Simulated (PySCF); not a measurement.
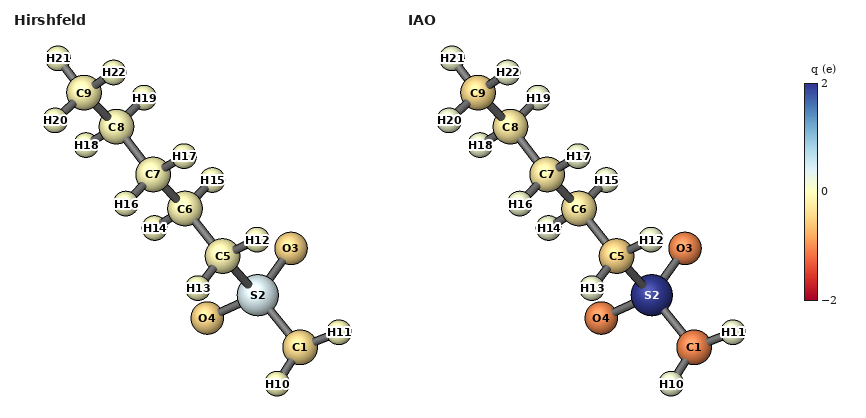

Atomic charges of one calculation by 2 schemes, on one colour scale. The species has charge −1 and is a spin singlet. The geometry was computed by an optimisation with PBE0-D3(BJ)/def2-SVP. No frequency run is at hand to confirm it as a minimum. Level of theory: PBE0/pcSseg-1 in dichloromethane (IEF-PCM) (PySCF 2.14.0).

Question: Which scheme gives the most polar picture (largest mean size of the charges)?

Answer: The IAO charges are the largest in size here.

Question: On which atom do the schemes disagree most?

Answer: On S2 (from 0.40 to 1.96 e).

List the charges (e), one line for each set of equivalent atoms. Atoms whose distances differ by more than 0.02 Å in this geometry are listed apart.

```
    atom  Hirshfeld    IAO
      C1      −0.40  −1.03
      S2       0.40   1.96
      O3      −0.44  −1.00
      O4      −0.44  −1.00
      C5      −0.11  −0.47
      C6      −0.08  −0.25
      C7      −0.07  −0.24
      C8      −0.06  −0.24
      C9      −0.12  −0.41
H10, H11      −0.01   0.13
     H12       0.03   0.13
     H13       0.03   0.13
     H14       0.02   0.13
     H15       0.02   0.13
     H16       0.03   0.12
     H17       0.03   0.12
     H18       0.03   0.13
     H19       0.03   0.13
     H20       0.04   0.13
     H21       0.04   0.14
     H22       0.04   0.13
```

The PBE0/pcSseg-1 NMR shielding run behind this (22 atoms in its input) needed 38 s of wall time on one thread of Arm Neoverse V2, with a peak memory of 1.2 GiB. The host was shared with other jobs, which can slow a run.
